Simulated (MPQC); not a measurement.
# CH4Se (SMILES C[SeH]): HF/def2-SVPD

Aim: the vertical ionisation energy of CH4Se at HF/def2-SVPD, from 2 runs. 

The calculation is run with MPQC 2.3.1.

11 further runs of the same task are left out: 2 that didn't finish, 9 set aside as unsound or not needed.

**1. The molecule**

CH4Se: 6 atoms, total charge 0, spin state singlet. SMILES: `C[SeH]`. The shape is that of a PBE0-D4/def2-TZVP optimisation.

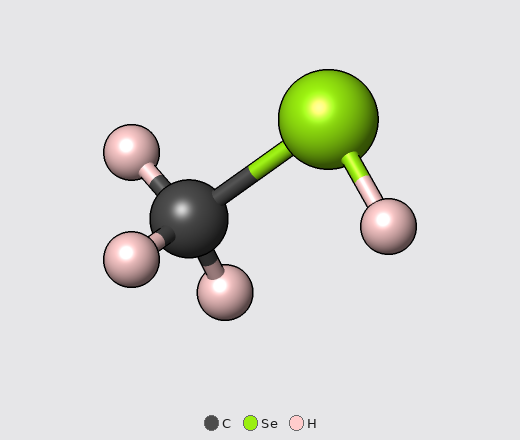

Viewed from a chosen angle; carbon dark grey, selenium green, hydrogen pink.

**2. The energy at HF/def2-SVPD**

run.in

```
% CH4Se
molecule<Molecule>: (
  symmetry = c1
  unit = angstrom
  { atoms geometry } = {
    C  [ -0.134400    -0.353500    -0.393800 ]
    Se [ 0.854300     0.256800     1.170700 ]
    H  [ -1.197900    -0.413200    -0.174800 ]
    H  [ 0.243900    -1.350000    -0.617200 ]
    H  [ 0.051300     0.300400    -1.242700 ]
    H  [ 0.182800     1.559600     1.257800 ]
  }
)
basis<GaussianBasisSet>: (
  name = "def2-SVPD"
  molecule = $:molecule
  basisdir = "."
  puream = yes
)
mpqc: (
  checkpoint = no
  savestate = no
  restart = no
  do_energy = yes
  do_gradient = no
  optimize = no
  mole<CLHF>: (
    molecule = $:molecule
    basis = $:basis
    total_charge = 0
    memory = 1000000000
    print_evals = yes
    maxiter = 120
    value_accuracy = 1e-08
    guess_wavefunction<CLHF>: (
      molecule = $:molecule
      total_charge = 0
      memory = 1000000000
      value_accuracy = 1e-3
      basis<GaussianBasisSet>: (
        name = "STO-3G"
        molecule = $:molecule
      )
    )
  )
)
```

The basis set def2-SVPD is read from a file made from the Basis Set Exchange's data (not shown).

Command:

```console
$ mpqc run.in > run.out
```

Standard output:

```text
MPQC: Massively Parallel Quantum Chemistry
[...]
      CLSCF::init: total charge = 0
[...]
      nbasis = 27
[...]
      iter     1 energy = -2412.9517194606 delta = 5.07535e-01
[...]
  LUMO is    23   A =   0.071706
  total scf energy = -2439.7114982375
Value of the MolecularEnergy: -2439.7114982375
[...]
      symmetry = c1
[...]
```

Run time: 19 s. Hardware: 1 thread of Arm Neoverse V2, shared host; peak memory 0.51 GiB.

**3. The doublet cation, same level**

run.in

```
% CH4Se
molecule<Molecule>: (
    symmetry = c1
    unit = angstrom
    { atoms geometry } = {
        C  [ -0.134400    -0.353500    -0.393800 ]
        Se [ 0.854300     0.256800     1.170700 ]
        H  [ -1.197900    -0.413200    -0.174800 ]
        H  [ 0.243900    -1.350000    -0.617200 ]
        H  [ 0.051300     0.300400    -1.242700 ]
        H  [ 0.182800     1.559600     1.257800 ]
    }
)
basis<GaussianBasisSet>: (
    name = "def2-SVPD"
    molecule = $:molecule
    basisdir = "."
    puream = yes
)
mpqc: (
    checkpoint = no
    savestate = no
    restart = no
    do_energy = yes
    do_gradient = no
    optimize = no
    mole<UHF>: (
        molecule = $:molecule
        basis = $:basis
        total_charge = 1
        multiplicity = 2
        memory = 1000000000
        print_evals = yes
        maxiter = 120
        value_accuracy = 1e-08
        guess_wavefunction<UHF>: (
            molecule = $:molecule
            total_charge = 1
            multiplicity = 2
            memory = 1000000000
            value_accuracy = 1e-3
            basis<GaussianBasisSet>: (
                name = "3-21G"
                molecule = $:molecule
            )
        )
    )
)
```

The basis set def2-SVPD is read from a file made from the Basis Set Exchange's data (not shown).

Command:

```console
$ mpqc run.in > run.out
```

Standard output:

```text
MPQC: Massively Parallel Quantum Chemistry
[...]
      USCF::init: total charge = 1
[...]
      iter     1 energy = -2424.7808456512 delta = 4.30956e-01
[...]
  <S^2>      = 0.763465
  total scf energy = -2439.4179244711
Value of the MolecularEnergy: -2439.4179244711
[...]
      symmetry = c1
[...]
      nbasis = 93
[...]
    nalpha = 22
    nbeta = 21
[...]
```

It took 35 s on 1 thread of Arm Neoverse V2, shared host; peak memory 0.51 GiB.

**4. What came out**

Level: HF/def2-SVPD.

| quantity | value |
| --- | --- |
| singlet CH4Se: total energy | -2439.71150 Eh |
| singlet CH4Se: HOMO energy | -9.14 eV |
| singlet CH4Se: LUMO energy | 1.95 eV |
| singlet CH4Se: HOMO–LUMO gap | 11.09 eV |
| doublet cation: total energy | -2439.41792 Eh |
| doublet cation: ⟨S²⟩ | 0.763 |
| vertical ionisation energy (to the doublet cation) | 7.989 eV |

In words: Removing an electron at fixed nuclei costs 7.99 eV (771 kJ/mol). The negative HOMO energy of the first species, 9.14 eV, lies 1.15 eV above that difference.
